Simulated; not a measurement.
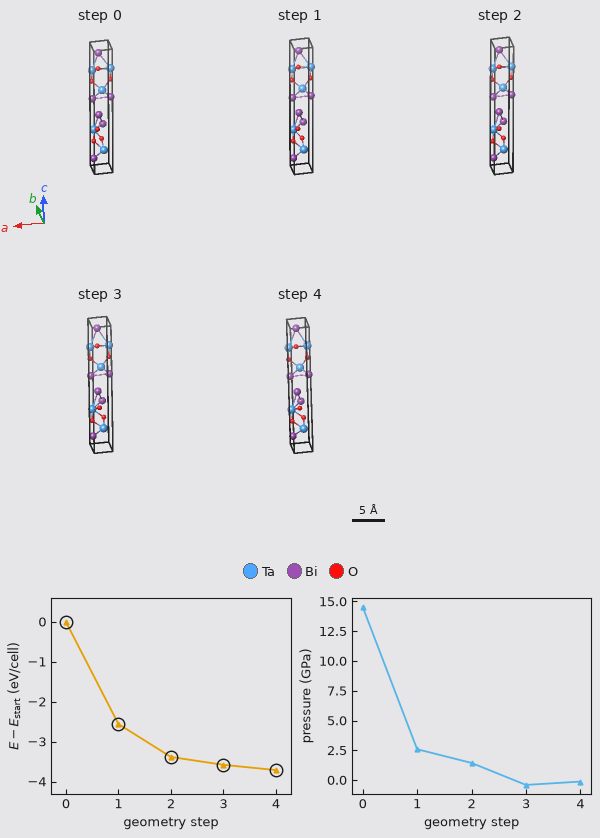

Frames of a relaxation of crystalline TaBiO (a generated structure, set up in P1) (coarse preliminary run), marked on the history of the run. Style: ball-and-stick. Shown: the cell of the calculation, from a free direction.

The calculation used DFT PBE, scalar-relativistic, plane waves, PAW. Set-up: plane-wave cutoff 420 eV; k-point mesh 8 × 8 × 1; occupations gaussian; smearing width 0.2 eV; no spin polarisation; cell and atoms relaxed; force threshold 0.025 eV/Å; at most 60 steps.

**Describe the path.**

The run was cut off at its time limit before the relaxation converged, so the last structure is only a point on the way. The energy falls by 3.714 eV per cell of the calculation in 4 geometry steps. The largest force component goes from 6.5 to 0.22 eV/Å. The pressure goes from 14.54 to −0.13 GPa. An O atom moves most relative to the cell: 0.50 Å roughly along −a. By element the largest moves are O 0.50 Å, Bi 0.43 Å, Ta 0.34 Å. Cell: a 3.026 → 3.080 Å (+1.8 %), b 3.027 → 3.083 Å (+1.9 %), c 22.995 → 23.324 Å (+1.4 %), β 89.7° → 87.2°, γ 89.8° → 92.1°. Volume +5.0 %. Near-neighbour distances that change, for instance: O–Ta 2.027 → 2.547 Å, O–Ta 2.727 → 2.207 Å, O–Ta 2.736 → 2.262 Å, Bi–Ta 3.058 → 3.533 Å. Among the angles between lasting bonds that change: Ta–O–Ta 67.3° → 87.2°, Ta–O–Ta 96.6° → 77.8°, Ta–O–Ta 128.5° → 142.5°. The space group stays P1 (No. 1). The run took 7.2 min on 1 thread of Arm Neoverse V1, on a shared host, peak memory 0.81 GiB. From step 0 to 1: a Bi atom moves most (0.20 Å), volume +4.6 %, energy −2.560 eV per cell of the calculation. From step 1 to 2: an O atom moves most (0.20 Å), volume +0.2 %, energy −0.825 eV per cell of the calculation. From step 2 to 3: a Bi atom moves most (0.20 Å), volume +0.9 %, energy −0.197 eV per cell of the calculation. From step 3 to 4: a Bi atom moves most (0.21 Å), volume −0.6 %, energy −0.132 eV per cell of the calculation.

Limits of the set-up: without a dispersion correction the spacing of layers or molecules that only dispersion holds together is unreliable.
